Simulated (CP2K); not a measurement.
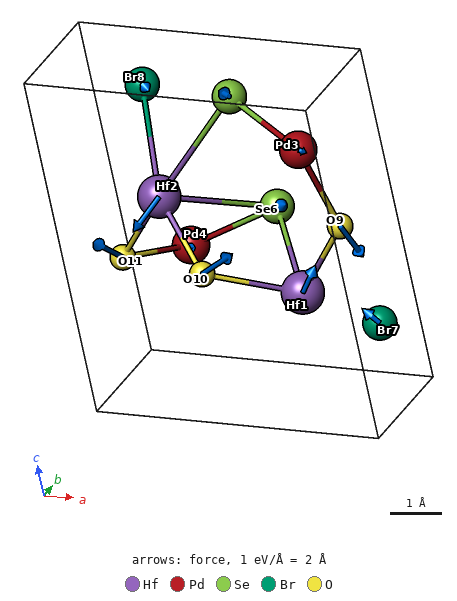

Starting geometry of crystalline Hf$_{2}$Pd$_{2}$Se$_{2}$Br$_{2}$O$_{3}$ (a generated structure, set up in P1) with the computed forces as blue arrows. The picture is a ball-and-stick view of the cell of the calculation, seen from a free direction.

The run lets cell and atoms move.

Theory: CP2K 2026.2, Kohn-Sham DFT of a periodic cell, PBE with D4, GTH-PBE with UZH-DZVP basis. Settings: k-point mesh 4 × 4 × 3; occupations fermi-dirac; smearing width 0.05 eV; target pressure 0 GPa; optimiser BFGS; no spin polarisation.

### Is this structure relaxed? If not, where do the atoms go?

It isn't relaxed: the largest force vector, on an O atom, is 0.62 eV/Å. The final displacements follow the starting forces only in part (cosine between the two patterns 0.37). The largest move relative to the cell is that of a Br atom, 0.074 Å along [2 −2 3]. By element the largest moves are Br 0.074 Å, Se 0.040 Å, O 0.032 Å, Pd 0.026 Å, Hf 0.024 Å. Cell: a 5.761 → 5.700 Å (−1.1 %), b 5.870 → 5.849 Å (−0.4 %), c 6.872 → 6.807 Å (−1.0 %), α 96.3° → 97.0°, β 102.5° → 102.7°, γ 95.1° → 95.4°. Volume −2.7 %. Among the contacts that change: Pd–Se 2.926 → 2.866 Å, Hf–Hf 3.179 → 3.135 Å, Hf–Se 2.803 → 2.765 Å, Br–Pd 2.693 → 2.730 Å. Bond angles that change, for instance: Pd–Br–Pd 109.9° → 107.8°, Hf–Br–Pd 98.7° → 96.7°. The space group stays P1 (No. 1). Over 32 geometry steps the energy falls by 7.4 meV per atom. Largest force component: 0.55 eV/Å at the start, 0.019 eV/Å at the end.

The PBE+D4 cell relaxation behind this (11 atoms in its input) took 8.5 min on 6 MPI ranks of Arm Neoverse V2. The command was `OMP_NUM_THREADS=1 mpirun -n 6 cp2k.psmp -i hf2pd2se2br2o3_vcrelax.inp -o hf2pd2se2br2o3_vcrelax.out`. The host was shared with other jobs, which can slow a run.
